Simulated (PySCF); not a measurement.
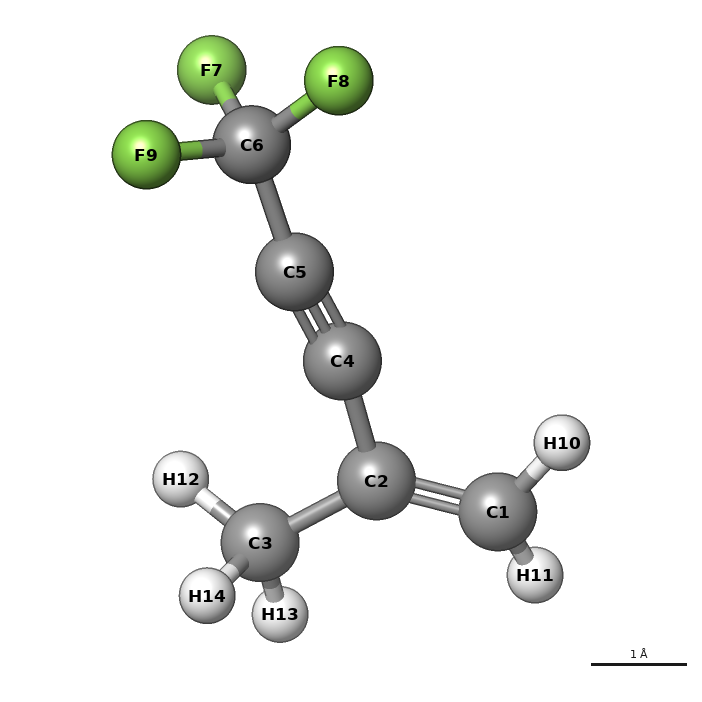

The view is orthographic, and the bar gives the scale. Geometry: a frame of a GFN2-xTB molecular-dynamics simulation, not a minimum.

Give an XYZ file in the frame of the picture: x to the right, y up, z towards the viewer, origin at the mean of the atomic positions.

```xyz
14
C6H5F3
C    1.87  -1.39  -0.48
C    0.59  -1.06  -0.46
C   -0.64  -1.71  -0.87
C    0.23   0.20   0.18
C   -0.27   1.15   0.72
C   -0.73   2.49   1.17
F   -1.15   3.28   0.14
F    0.20   3.17   1.83
F   -1.84   2.38   1.97
H    2.55  -0.66  -0.05
H    2.27  -2.06  -1.19
H   -1.48  -1.04  -1.23
H   -0.43  -2.47  -1.64
H   -1.20  -2.27  -0.08
```

Cost: the PBE0/pcSseg-1 NMR shielding run behind this (14 atoms in its input) took 57 s of wall time on one thread (processor not recorded).
